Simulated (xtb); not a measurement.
# Geometry relaxation, with input and output: C$_{5}$H$_{7}$Br (part 1 of 3)

System: C$_{5}$H$_{7}$Br.
Method: GFN2-xTB (xtb 6.7.1 later snapshot).

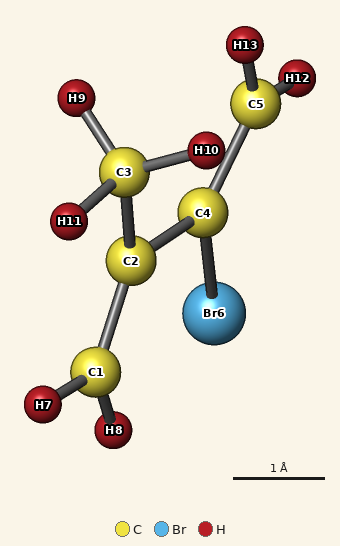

Figure 1. The structure as given in the input (ball-and-stick view, seen at a tilt; atoms are numbered from 1 in the order of the input). Bond lengths as drawn: Br–C 1.83 Å, C–C 1.29 to 1.49 Å and C–H 0.97 to 1.18 Å.

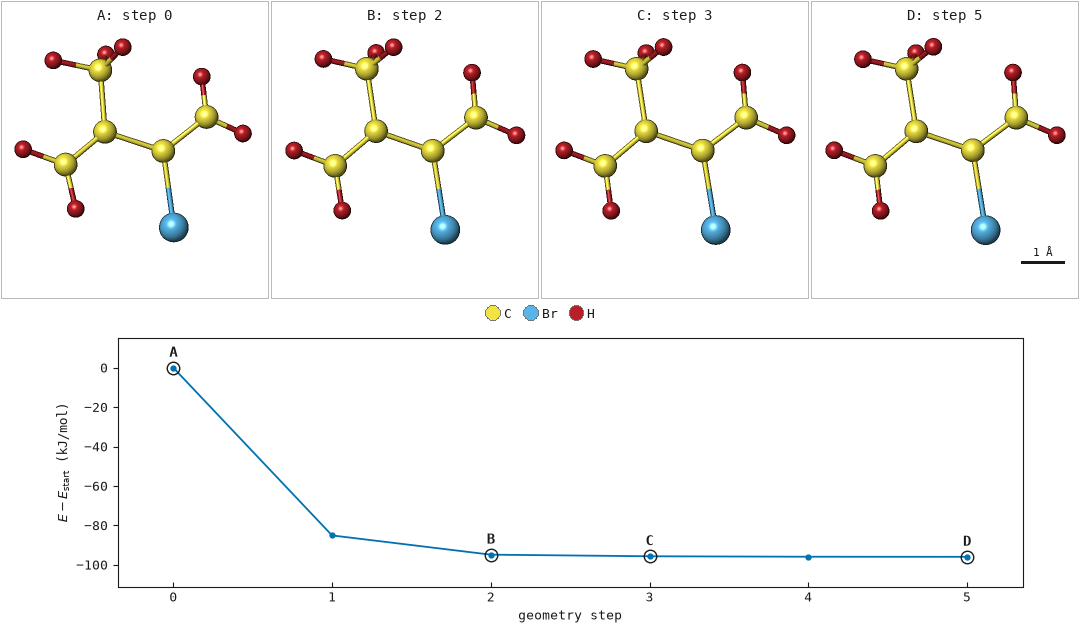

Figure 2. Frames of the relaxation (ball-and-stick view, seen at a tilt) above the curves, on which the letters mark them (steps are counted from 0).

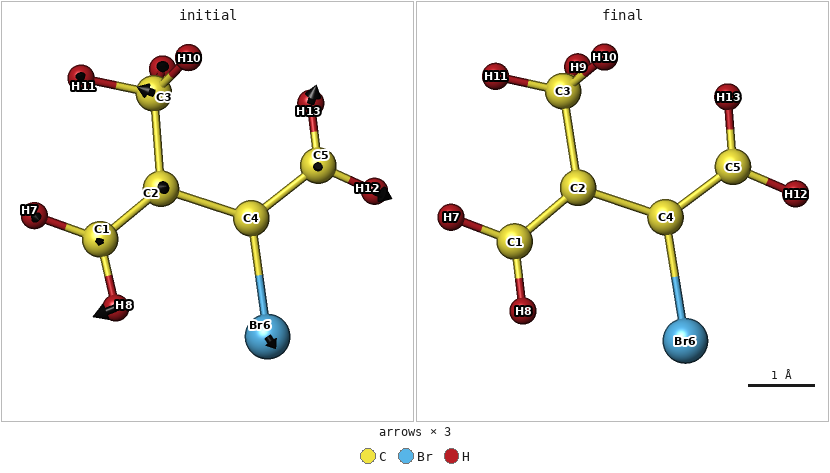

Figure 3. Before (left) and after (right) the relaxation, at one scale (ball-and-stick view, seen at a tilt). The black arrows give the displacements, magnified 3 times. After 5 geometry steps the energy has fallen by 96.0 kJ/mol. H8 moves most after the best rigid fit: 0.13 Å. Largest moves by element: H 0.13 Å, C 0.10 Å, Br 0.08 Å. Among the contacts that change: C5–H13 0.969 → 1.075 Å, C5–H12 0.980 → 1.077 Å, C3–H11 1.178 → 1.087 Å, C4–Br6 1.834 → 1.923 Å. Among the angles that change: C2–C3–H10 117.3° → 110.6°, C2–C1–H8 116.4° → 123.1°, H10–C3–H11 101.8° → 108.5°. (Atoms are counted from 1 in the order of the input.)

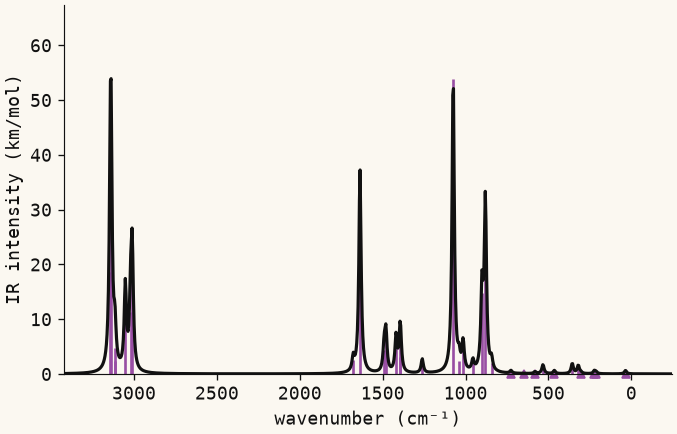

Figure 4. Harmonic infrared spectrum, unscaled: sticks (degenerate modes added up, dark ones marked on the axis) with a Lorentzian envelope of 16 cm⁻¹ full width, scaled to the tallest stick. 33 modes from 35 to 3144 cm⁻¹, none imaginary. The strongest line is at 1075 cm⁻¹ (54 km/mol).

These pictures come from the run below.

## Input (struc.xyz)
```
13

C     -1.316760    -0.918160    -0.872430
C     -0.338050    -0.387970    -0.211700
C      1.000210    -0.985120    -0.119700
C     -0.359490     0.997180     0.335270
C      0.699430     1.633730     0.840940
Br    -1.993010     1.831580     0.318230
H     -1.272600    -1.939260    -1.258190
H     -2.224770    -0.332730    -0.939320
H      1.290790    -1.145970     0.825820
H      1.769950    -0.548380    -0.705240
H      0.897270    -2.050030    -0.612550
H      0.576650     2.526460     1.225600
H      1.555910     1.193480     0.949820
```

## File .CHRG
```
0
```

## File .UHF
```
0
```

Launch command:
```bash
xtb --ohess loose --gfn 2 -- struc.xyz > run.log 2> xtb.err
```

## The program's output
```
* xtb version 6.7.1
   ID    Z sym.   atoms
    1    6 C      1-5
    2   35 Br     6
    3    1 H      7-13

           -------------------------------------------------
          |                Calculation Setup                |
           -------------------------------------------------

          program call               : xtb --ohess loose --gfn 2 -- struc.xyz
          coordinate file            : struc.xyz
          omp threads                :                     1

           -------------------------------------------------
          |                 G F N 2 - x T B                 |
           -------------------------------------------------

      * Hamiltonian:
        H0-scaling (s, p, d)           1.850000    2.230000    2.230000
        zeta-weighting                 0.500000
      * Dispersion:
        s8                             2.700000
        a1                             0.520000
        a2                             5.000000
        s9                             5.000000
      * Repulsion:
        kExp                           1.500000    1.000000
        rExp                           1.000000
      * Coulomb:
        alpha                          2.000000
        third order                    shell-resolved
        anisotropic                    true
        a3                             3.000000
        a5                             4.000000
        cn-shift                       1.200000
        cn-exp                         4.000000
        max-rad                        5.000000

          ...................................................
          :                      SETUP                      :
          :.................................................:
          :  # basis functions                  37          :
          :  # atomic orbitals                  36          :
          :  # shells                           20          :
          :  # electrons                        34          :
          :  max. iterations                   250          :
          :  Hamiltonian                  GFN2-xTB          :
          :  restarted?                      false          :
          :  GBSA solvation                  false          :
          :  PC potential                    false          :
          :  electronic temp.          300.0000000     K    :
          :  accuracy                    1.0000000          :
          :  -> integral cutoff          0.2500000E+02      :
          :  -> integral neglect         0.1000000E-07      :
          :  -> SCF convergence          0.1000000E-05 Eh   :
          :  -> wf. convergence          0.1000000E-03 e    :
          :  Broyden damping             0.4000000          :
          :  net charge                          0          :
          :  unpaired electrons                  0          :
          ...................................................

 iter      E             dE          RMSdq      gap      omega  full diag
   1    -18.5666738 -0.185667E+02  0.452E+00    3.90       0.0  T
   2    -18.5879439 -0.212700E-01  0.320E+00    3.60       1.0  T
   3    -18.5779814  0.996242E-02  0.163E+00    3.67       1.0  T
   4    -18.6002425 -0.222610E-01  0.669E-01    3.61       1.0  T
   5    -18.6009833 -0.740878E-03  0.448E-01    3.62       1.0  T
   6    -18.6009100  0.733314E-04  0.334E-01    3.62       1.0  T
   7    -18.6013888 -0.478831E-03  0.204E-01    3.62       1.0  T
   8    -18.6014756 -0.868133E-04  0.988E-02    3.62       1.0  T
   9    -18.6015035 -0.278216E-04  0.169E-02    3.63       1.6  T
  10    -18.6015037 -0.223091E-06  0.287E-03    3.63       9.7  T
  11    -18.6015037 -0.389990E-07  0.101E-03    3.63      27.4  T
  12    -18.6015037 -0.275511E-08  0.171E-04    3.63     162.5  T
  13    -18.6015037 -0.237392E-10  0.112E-04    3.63     248.5  T

   *** convergence criteria satisfied after 13 iterations ***

         #    Occupation            Energy/Eh            Energy/eV
      -------------------------------------------------------------
         1        2.0000           -0.8388222             -22.8255
       ...           ...                  ...                  ...
        11        2.0000           -0.4788530             -13.0303
        12        2.0000           -0.4706910             -12.8082
        13        2.0000           -0.4619222             -12.5695
        14        2.0000           -0.4454612             -12.1216
        15        2.0000           -0.4189015             -11.3989
        16        2.0000           -0.4092577             -11.1365
        17        2.0000           -0.3971529             -10.8071 (HOMO)
        18                         -0.2636493              -7.1743 (LUMO)
        19                         -0.1853548              -5.0438
        20                         -0.1694543              -4.6111
        21                          0.0227764               0.6198
        22                          0.0251984               0.6857
       ...                                ...                  ...
        36                          0.7247628              19.7218
      -------------------------------------------------------------
                  HL-Gap            0.1335037 Eh            3.6328 eV
             Fermi-level           -0.3304011 Eh           -8.9907 eV

 SCC (total)                   0 d,  0 h,  0 min,  0.011 sec
 SCC setup                      ...        0 min,  0.000 sec (  0.861%)
 Dispersion                     ...        0 min,  0.000 sec (  0.807%)
 classical contributions        ...        0 min,  0.000 sec (  0.123%)
 integral evaluation            ...        0 min,  0.001 sec ( 12.049%)
 iterations                     ...        0 min,  0.006 sec ( 57.526%)
 molecular gradient             ...        0 min,  0.003 sec ( 27.630%)
 printout                       ...        0 min,  0.000 sec (  0.878%)

         :::::::::::::::::::::::::::::::::::::::::::::::::::::
         ::                     SUMMARY                     ::
         :::::::::::::::::::::::::::::::::::::::::::::::::::::
         :: total energy             -18.265986596002 Eh    ::
         :: gradient norm              0.224787186091 Eh/a0 ::
         :: HOMO-LUMO gap              3.632819530534 eV    ::
         ::.................................................::
         :: SCC energy               -18.601487879042 Eh    ::
         :: -> isotropic ES            0.006150664960 Eh    ::
         :: -> anisotropic ES          0.001260634365 Eh    ::
         :: -> anisotropic XC          0.005068635409 Eh    ::
         :: -> dispersion             -0.009442406791 Eh    ::
         :: repulsion energy           0.335501283040 Eh    ::
         :: add. restraining           0.000000000000 Eh    ::
         :: total charge               0.000000000000 e     ::
         :::::::::::::::::::::::::::::::::::::::::::::::::::::

      -----------------------------------------------------------
     |                   =====================                   |
     |                        A N C O P T                        |
     |                   =====================                   |
     |               Approximate Normal Coordinate               |
     |                Rational Function Optimizer                |
      -----------------------------------------------------------

          ...................................................
          :                      SETUP                      :
          :.................................................:
          :   optimization level             loose          :
          :   max. optcycles                   200          :
          :   ANC micro-cycles                  20          :
          :   degrees of freedom                33          :
          :.................................................:
          :   RF solver                   davidson          :
          :   write xtbopt.log                true          :
          :   linear?                        false          :
          :   energy convergence         0.5000000E-04 Eh   :
          :   grad. convergence          0.4000000E-02 Eh/α :
          :   maximum RF displ.          1.0000000          :
          :   Hlow (freq-cutoff)         0.1000000E-01      :
          :   Hmax (freq-cutoff)         5.0000000          :
          :   S6 in model hess.         20.0000000          :
          ...................................................

generating ANC from exact Hessian ...
Using Lindh-Hessian (1995)
 Shifting diagonal of input Hessian by    6.6161218539563830E-003
 Lowest  eigenvalues of input Hessian
    0.000000    0.000000    0.000000    0.000000    0.000000    0.000000
    0.010000    0.013374    0.015907    0.017832    0.022744    0.024882
    0.028620    0.041996    0.055529    0.056083    0.076901    0.087106
 Highest eigenvalues
    1.272616    1.384902    1.588632    1.839700    1.974571    2.132501

........................................................................
.............................. CYCLE    1 ..............................
........................................................................

 iter      E             dE          RMSdq      gap      omega  full diag
   1    -18.6015037 -0.186015E+02  0.519E-05    3.63       0.0  T
   2    -18.6015037 -0.133937E-11  0.386E-05    3.63     717.9  T
   3    -18.6015037  0.136779E-11  0.281E-05    3.63     986.0  T
     SCC iter.                  ...        0 min,  0.002 sec
     gradient                   ...        0 min,  0.003 sec
 * total energy  :   -18.2659866 Eh     change       -0.1821121E-10 Eh
   gradient norm :     0.2247870 Eh/α   predicted     0.0000000E+00 (-100.00%)
   displ. norm   :     0.3143619 α      lambda       -0.5311900E-01
   maximum displ.:     0.1369188 α      in ANC's #23, #22, #26, ...

........................................................................
.............................. CYCLE    2 ..............................
........................................................................

 iter      E             dE          RMSdq      gap      omega  full diag
   1    -18.5775807 -0.185776E+02  0.530E-01    3.57       0.0  T
   2    -18.5776511 -0.704284E-04  0.306E-01    3.56       1.0  T
   3    -18.5773476  0.303498E-03  0.280E-01    3.55       1.0  T
   4    -18.5778556 -0.507986E-03  0.542E-02    3.56       1.0  T
   5    -18.5778608 -0.524144E-05  0.410E-02    3.56       1.0  T
   6    -18.5778614 -0.624893E-06  0.320E-02    3.56       1.0  T
   7    -18.5778649 -0.343452E-05  0.194E-02    3.55       1.4  T
   8    -18.5778657 -0.806233E-06  0.904E-03    3.55       3.1  T
   9    -18.5778659 -0.264873E-06  0.238E-03    3.55      11.7  T
  10    -18.5778660 -0.128191E-07  0.772E-04    3.55      35.9  T
  11    -18.5778660 -0.104115E-08  0.288E-04    3.55      96.2  T
     SCC iter.                  ...        0 min,  0.005 sec
     gradient                   ...        0 min,  0.003 sec
 * total energy  :   -18.2983950 Eh     change       -0.3240837E-01 Eh
   gradient norm :     0.0628486 Eh/α   predicted    -0.2918420E-01 (  -9.95%)
   displ. norm   :     0.1719073 α      lambda       -0.6518524E-02
   maximum displ.:     0.0700844 α      in ANC's #4, #5, #23, ...

........................................................................
.............................. CYCLE    3 ..............................
........................................................................
```

The xtb run behind this (13 atoms in its input) took 0.68 s of wall time on one thread of Arm Neoverse N1. The host was shared with other jobs, which can slow a run.
